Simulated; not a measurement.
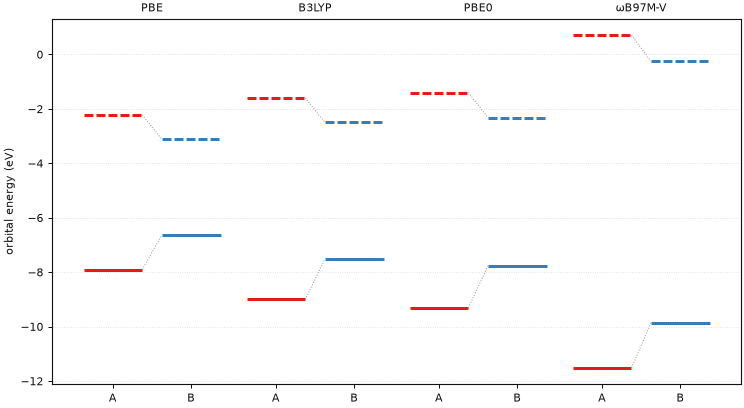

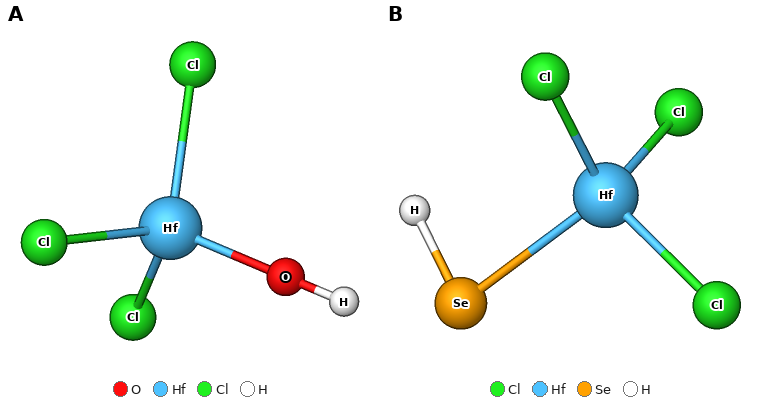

One change: A, HfHOCl₃ (SMILES [OH][Hf]([Cl])([Cl])[Cl]), becomes B, HfHSeCl₃ (SMILES [Cl][Hf]([Cl])([Cl])[SeH]). OH on Hf is replaced by SeH. HOMO (solid) and LUMO (dashed) computed in def2-TZVPP at PBE0-D4/def2-TZVP geometries, both minima by their frequencies, gas phase. Empty levels above zero depend strongly on the basis.

### What does the change do to HOMO and LUMO?

PBE: the HOMO rises by 1.26 eV, the LUMO falls by 0.89 eV, and the separation goes from 5.68 to 3.53 eV. B3LYP: the HOMO rises by 1.49 eV, the LUMO falls by 0.90 eV, and the separation goes from 7.40 to 5.02 eV. PBE0: the HOMO rises by 1.53 eV, the LUMO falls by 0.92 eV, and the separation goes from 7.90 to 5.45 eV. ωB97M-V: the HOMO rises by 1.65 eV, the LUMO falls by 0.96 eV, and the separation goes from 12.21 to 9.61 eV.

### Do the functionals agree on the effect?

They agree on the direction for both levels; the HOMO shift lies between 1.26 and 1.65 eV and the LUMO shift between −0.96 and −0.89 eV, while the separations themselves differ by up to 6.5 eV between functionals.

Caveats: core potentials past krypton; spin-orbit coupling is left out, and with Hf it can shift these values.
